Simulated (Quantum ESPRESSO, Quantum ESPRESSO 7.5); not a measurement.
# SrTiO3 (cubic perovskite type): gap and tunnelling decay against the lattice constant

How does squeezing or stretching SrTiO3 (cubic perovskite type) change its quality as a tunnel barrier?

Calculated with Quantum ESPRESSO 7.5; plane-wave DFT, PBE, GBRV ultrasoft pseudopotentials.

### Step 1. The starting structure

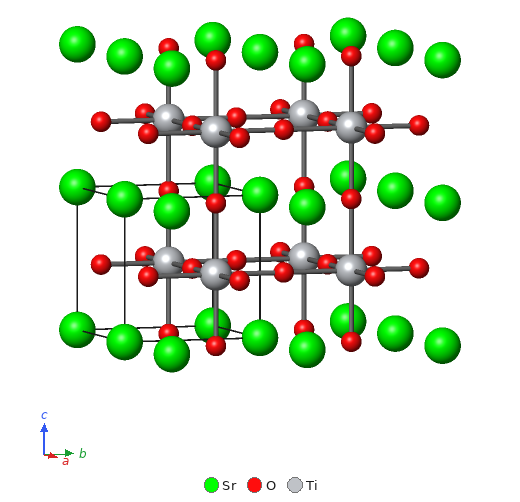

The starting structure, seen from the side, with the c axis up (strontium green, oxygen red, titanium light grey). 2×2×2 cells are drawn. Some periodic images of atoms are drawn too.

### Step 2. SCF with pw.x, a = 3.704 Å

pwcond needs a cell whose third axis lies along the current and stands perpendicular to the other two.

Contents of a0.scf.in:

```
&control
  prefix = 'a0.scf'
  outdir = './out'
  pseudo_dir = './pseudo'
  calculation = 'scf'
  tprnfor = .true.
/
&system
  ibrav = 0
  nat = 5
  ntyp = 3
  ecutwfc = 40
  ecutrho = 200
  occupations = 'fixed'
  nbnd = 24
/
&electrons
  conv_thr = 1e-09
  mixing_beta = 0.6
  electron_maxstep = 120
/
ATOMIC_SPECIES
  Sr  87.6200  sr_pbe_v1.uspp.F.UPF
  O   15.9990  o_pbe_v1.2.uspp.F.UPF
  Ti  47.8670  ti_pbe_v1.4.uspp.F.UPF
CELL_PARAMETERS angstrom
  3.70400000000000 0.00000000000000 0.00000000000000
  0.00000000000000 3.70400000000000 0.00000000000000
  0.00000000000000 0.00000000000000 3.70400000000000
ATOMIC_POSITIONS crystal
  Sr  0.000000000000 0.000000000000 0.000000000000
  O   0.500000000000 0.500000000000 0.000000000000
  Ti  0.500000000000 0.500000000000 0.500000000000
  O   0.500000000000 0.000000000000 0.500000000000
  O   0.000000000000 0.500000000000 0.500000000000
K_POINTS automatic
  6 6 6 0 0 0
```

Run with:

```bash
> OMP_NUM_THREADS=1 mpirun -n 4 pw.x -nk 4 -in a0.scf.in > a0.scf.out
```

The log of the run:

```text
Program PWSCF v.7.5 starts
[citation notice left out]

     Parallel version (MPI & OpenMP), running on       4 processor cores
     Number of MPI processes:                 4
     Threads/MPI process:                     1

     MPI processes distributed on     1 nodes
[...]
Current dimensions of program PWSCF are:
     Max number of different atomic species (ntypx) = 10
     Max number of k-points (npk) =  40000
     Max angular momentum in pseudopotentials (lmaxx) =  4
     Message from routine setup:
     using ibrav=0 with symmetry is DISCOURAGED, use correct ibrav instead

     K-points division:     npool     =       4
     Subspace diagonalization in iterative solution of the eigenvalue problem:
     a serial algorithm will be used

     G-vector sticks info
     --------------------
     sticks:   dense  smooth     PW     G-vecs:    dense   smooth      PW
     Sum         777     621    193                16375    11753    2103

     Using Slab Decomposition

     bravais-lattice index     =            0
     lattice parameter (alat)  =       6.9995  a.u.
     unit-cell volume          =     342.9332 (a.u.)^3
     number of atoms/cell      =            5
     number of atomic types    =            3
     number of electrons       =        40.00
     number of Kohn-Sham states=           24
     kinetic-energy cutoff     =      40.0000  Ry
     charge density cutoff     =     200.0000  Ry
     scf convergence threshold =      1.0E-09
     mixing beta               =       0.6000
     number of iterations used =            8  plain     mixing
     Exchange-correlation=  SLA  PW   PBX  PBC
                           (   1   4   3   4   0   0   0)

     celldm(1)=   6.999546  celldm(2)=   0.000000  celldm(3)=   0.000000
     celldm(4)=   0.000000  celldm(5)=   0.000000  celldm(6)=   0.000000

     crystal axes: (cart. coord. in units of alat)
               a(1) = (   1.000000   0.000000   0.000000 )
               a(2) = (   0.000000   1.000000   0.000000 )
               a(3) = (   0.000000   0.000000   1.000000 )

     reciprocal axes: (cart. coord. in units 2 pi/alat)
               b(1) = (  1.000000  0.000000  0.000000 )
               b(2) = (  0.000000  1.000000  0.000000 )
               b(3) = (  0.000000  0.000000  1.000000 )

     PseudoPot. # 1 for Sr read from file:
     ./pseudo/sr_pbe_v1.uspp.F.UPF
     Pseudo is Ultrasoft + core correction, Zval = 10.0
     Generated by new atomic code, or converted to UPF format
     Using radial grid of  883 points,  6 beta functions with:
                l(1) =   0
                l(2) =   0
                l(3) =   1
                l(4) =   1
                l(5) =   2
                l(6) =   2
     Q(r) pseudized with  6 coefficients,  rinner =    1.400   1.400   1.400
                                                       1.400   1.400

     PseudoPot. # 2 for O  read from file:
     ./pseudo/o_pbe_v1.2.uspp.F.UPF
     Pseudo is Ultrasoft + core correction, Zval =  6.0
     Generated by new atomic code, or converted to UPF format
     Using radial grid of  737 points,  5 beta functions with:
                l(1) =   0
                l(2) =   0
                l(3) =   1
                l(4) =   1
                l(5) =   2
     Q(r) pseudized with  8 coefficients,  rinner =    0.900   0.900   0.900
                                                       0.900   0.900

     PseudoPot. # 3 for Ti read from file:
     ./pseudo/ti_pbe_v1.4.uspp.F.UPF
     Pseudo is Ultrasoft + core correction, Zval = 12.0
     Generated by new atomic code, or converted to UPF format
     Using radial grid of  851 points,  6 beta functions with:
                l(1) =   0
                l(2) =   0
                l(3) =   1
                l(4) =   1
                l(5) =   2
                l(6) =   2
     Q(r) pseudized with  6 coefficients,  rinner =    1.000   1.000   1.000
                                                       1.000   1.000

     atomic species   valence    mass     pseudopotential
     Sr               10.00    87.62000     Sr( 1.00)
     O                 6.00    15.99900     O ( 1.00)
     Ti               12.00    47.86700     Ti( 1.00)

     48 Sym. Ops., with inversion, found

   Cartesian axes

     site n.     atom                  positions (alat units)
         1        Sr     tau(   1) = (   0.0000000   0.0000000   0.0000000  )
         2        O      tau(   2) = (   0.5000000   0.5000000   0.0000000  )
         3        Ti     tau(   3) = (   0.5000000   0.5000000   0.5000000  )
         4        O      tau(   4) = (   0.5000000   0.0000000   0.5000000  )
         5        O      tau(   5) = (   0.0000000   0.5000000   0.5000000  )

     number of k points=    20
                       cart. coord. in units 2pi/alat
        k(    1) = (   0.0000000   0.0000000   0.0000000), wk =   0.0092593
        k(    2) = (   0.0000000   0.0000000   0.1666667), wk =   0.0555556
        k(    3) = (   0.0000000   0.0000000   0.3333333), wk =   0.0555556
        k(    4) = (   0.0000000   0.0000000  -0.5000000), wk =   0.0277778
        k(    5) = (   0.0000000   0.1666667   0.1666667), wk =   0.1111111
        k(    6) = (   0.0000000   0.1666667   0.3333333), wk =   0.2222222
        k(    7) = (   0.0000000   0.1666667  -0.5000000), wk =   0.1111111
        k(    8) = (   0.0000000   0.3333333   0.3333333), wk =   0.1111111
        k(    9) = (   0.0000000   0.3333333  -0.5000000), wk =   0.1111111
        k(   10) = (   0.0000000  -0.5000000  -0.5000000), wk =   0.0277778
[...]
k(   20) = (  -0.5000000  -0.5000000  -0.5000000), wk =   0.0092593

     Dense  grid:    16375 G-vectors     FFT dimensions: (  32,  32,  32)

     Smooth grid:    11753 G-vectors     FFT dimensions: (  30,  30,  30)

     Estimated max dynamical RAM per process >      30.52 MB

     Estimated total dynamical RAM >     110.07 MB

     Check: negative core charge=   -0.000006

     Initial potential from superposition of free atoms

     starting charge      38.9663, renormalised to      40.0000

     negative rho (up, down):  6.645E-02 0.000E+00
     Starting wfcs are   35 randomized atomic wfcs

     total cpu time spent up to now is        1.5 secs

     per-process dynamical memory:    31.1 Mb

     Self-consistent Calculation

     iteration #  1     ecut=    40.00 Ry     beta= 0.60
     Davidson diagonalization with overlap
     ethr =  1.00E-02,  avg # of iterations =  1.9

     negative rho (up, down):  6.541E-02 0.000E+00

     total cpu time spent up to now is        1.8 secs

     total energy              =    -286.52167960 Ry
     estimated scf accuracy    <       0.95701996 Ry

     iteration #  2     ecut=    40.00 Ry     beta= 0.60
[...]
negative rho (up, down):  6.564E-02 0.000E+00

[...]
total energy              =    -286.42319005 Ry
     estimated scf accuracy    <       2.16604596 Ry

     iteration #  3     ecut=    40.00 Ry     beta= 0.60
[...]
negative rho (up, down):  6.678E-02 0.000E+00

[...]
total energy              =    -286.91090504 Ry
     estimated scf accuracy    <       0.12698890 Ry

     iteration #  4     ecut=    40.00 Ry     beta= 0.60
[...]
negative rho (up, down):  6.754E-02 0.000E+00

[...]
total energy              =    -286.91438229 Ry
     estimated scf accuracy    <       0.02006883 Ry

     iteration #  5     ecut=    40.00 Ry     beta= 0.60
[...]
negative rho (up, down):  6.757E-02 0.000E+00

[...]
total energy              =    -286.91974785 Ry
     estimated scf accuracy    <       0.00134732 Ry

     iteration #  6     ecut=    40.00 Ry     beta= 0.60
[...]
negative rho (up, down):  6.752E-02 0.000E+00

[...]
total energy              =    -286.91995375 Ry
     estimated scf accuracy    <       0.00002279 Ry

     iteration #  7     ecut=    40.00 Ry     beta= 0.60
[...]
negative rho (up, down):  6.751E-02 0.000E+00

[...]
total energy              =    -286.91996510 Ry
     estimated scf accuracy    <       0.00001076 Ry

     iteration #  8     ecut=    40.00 Ry     beta= 0.60
[...]
negative rho (up, down):  6.750E-02 0.000E+00

[...]
total energy              =    -286.91996772 Ry
     estimated scf accuracy    <       0.00000057 Ry

     iteration #  9     ecut=    40.00 Ry     beta= 0.60
[...]
negative rho (up, down):  6.750E-02 0.000E+00

[...]
total energy              =    -286.91996782 Ry
     estimated scf accuracy    <       0.00000004 Ry

     iteration # 10     ecut=    40.00 Ry     beta= 0.60
[...]
negative rho (up, down):  6.750E-02 0.000E+00

[...]
total energy              =    -286.91996783 Ry
     estimated scf accuracy    <          2.3E-09 Ry

     iteration # 11     ecut=    40.00 Ry     beta= 0.60
[...]
negative rho (up, down):  6.750E-02 0.000E+00

[...]
End of self-consistent calculation

          k = 0.0000 0.0000 0.0000 (  1419 PWs)   bands (ev):

   -43.2376 -19.7974 -19.6530 -19.6530 -19.6530  -5.4714  -4.4071  -4.4071
    -1.8529  -1.8529  -1.8529   9.6213   9.6213   9.6213  11.0095  11.0095
    11.0095  12.2776  12.2776  12.2776  14.6443  14.6443  14.6443  17.7992

          k = 0.0000 0.0000 0.1667 (  1438 PWs)   bands (ev):

   -43.2370 -19.8588 -19.6512 -19.6512 -19.6144  -5.5211  -4.3912  -4.3383
    -1.8316  -1.8316  -1.6053   9.1857   9.5506   9.5506  10.6074  10.6074
    10.7067  11.3665  12.1043  12.1043  14.7046  15.3843  15.3843  18.0292

          k = 0.0000 0.0000 0.3333 (  1458 PWs)   bands (ev):

   -43.2357 -19.9527 -19.6474 -19.6474 -19.5646  -5.7505  -4.3592  -3.9532
    -1.7885  -1.7885  -1.1841   8.2060   9.4023   9.4023   9.9814   9.9814
    10.1485  10.1894  11.9128  11.9128  14.8318  16.6048  16.6048  18.1187

          k = 0.0000 0.0000-0.5000 (  1462 PWs)   bands (ev):

   -43.2351 -19.9942 -19.6456 -19.6456 -19.5443  -5.8831  -4.3430  -3.6905
    -1.7666  -1.7666  -0.9991   7.6610   9.3245   9.3245   9.7117   9.7255
     9.7255   9.9620  11.8447  11.8447  14.8991  17.1728  17.1728  18.1328

          k = 0.0000 0.1667 0.1667 (  1440 PWs)   bands (ev):

   -43.2363 -19.8737 -19.6887 -19.6493 -19.5845  -5.4811  -4.3905  -4.3178
    -1.8085  -1.7215  -1.5133   8.8595   9.3702   9.4801   9.8575  10.2973
    11.0278  11.1374  11.6133  11.8594  15.3342  15.5091  15.7383  18.4973

          k = 0.0000 0.1667 0.3333 (  1468 PWs)   bands (ev):

   -43.2351 -19.9276 -19.6940 -19.6457 -19.5689  -5.5769  -4.3175  -4.0788
    -1.7616  -1.6484  -1.2358   8.1151   8.7501   9.2722   9.3293   9.7608
    10.3412  11.0693  11.3953  11.5975  15.4995  16.6227  16.6583  18.7011

[...]
highest occupied, lowest unoccupied level (ev):    12.4803   14.6443

!    total energy              =    -286.91996783 Ry
     estimated scf accuracy    <          3.1E-11 Ry

     The total energy is the sum of the following terms:
     one-electron contribution =     -60.41969230 Ry
     hartree contribution      =      56.60409996 Ry
     xc contribution           =     -59.06575915 Ry
     ewald contribution        =    -224.03861634 Ry

     convergence has been achieved in  11 iterations

     negative rho (up, down):  6.750E-02 0.000E+00

     Forces acting on atoms (cartesian axes, Ry/au):

     atom    1 type  1   force =     0.00000000    0.00000000    0.00000000
     atom    2 type  2   force =     0.00000000    0.00000000    0.00000000
     atom    3 type  3   force =     0.00000000    0.00000000    0.00000000
     atom    4 type  2   force =     0.00000000    0.00000000    0.00000000
     atom    5 type  2   force =     0.00000000    0.00000000    0.00000000

     Total force =     0.000000     Total SCF correction =     0.000000

[...]
=------------------------------------------------------------------------------=
   JOB DONE.
=------------------------------------------------------------------------------=
```

It took 7.2 s on 4 MPI ranks of Intel Xeon at 2.70GHz, shared host; peak memory 0.3 GiB.

This step gave:

- free energy: -3903.7450 eV
- valence top, on the run's zero: 12.48 eV
- conduction bottom, on the run's zero: 14.64 eV
- gap by band count: 2.164 eV

(Part 1 of 5 ends here.)

[Logs are printed without paths, hosts, clocks, repeated set-up lines and the standing remarks that a program may print on its own settings, such as how far it seeks lower states.]

[Hosts, paths, dates, database ids (printed as entryN), source tags and the programs' standing remarks are cut or masked in the printed files.]

[Maps of the electrostatic potential energy from the unnamed code leave out the sawtooth potential of an applied field or a dipole correction, so their vacuum need not be flat; planar profiles and work functions include it.]
